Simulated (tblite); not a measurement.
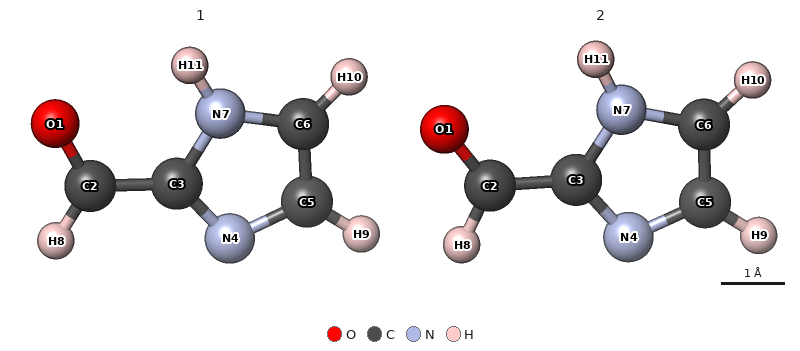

Two geometries of C4H4N2O (charge −1, multiplicity 2), drawn at one scale. One is the start of a relaxation, the other its converged end. A ball-and-stick model, seen at a tilt.

Level of theory: tblite 0.8.0, GFN2-xTB geometry optimisation, gas phase. 

> Which geometry has the lower energy?

Structure 2 is the relaxed one. The atom that moves furthest after the best rigid fit is O1 (0.19 Å). Largest moves by element: O 0.19 Å, H 0.14 Å, C 0.07 Å, N 0.07 Å. Among the contacts that change: C3–N4 1.325 → 1.357 Å, C2–H8 1.085 → 1.108 Å, N4–C5 1.372 → 1.350 Å, O1–C2 1.263 → 1.276 Å. Bond angles that change, for instance: O1–C2–C3 119.0° → 125.1°, C2–C3–N4 132.5° → 128.2°, C2–C3–N7 118.2° → 122.2°. Over 22 geometry steps the energy falls by 0.109 eV.

The GFN2-xTB geometry optimisation behind this (11 atoms in its input) took 0.08 s of wall time on one thread of Arm Neoverse V2, with a peak memory of 0.18 GiB. The host was shared, so the time is rough.
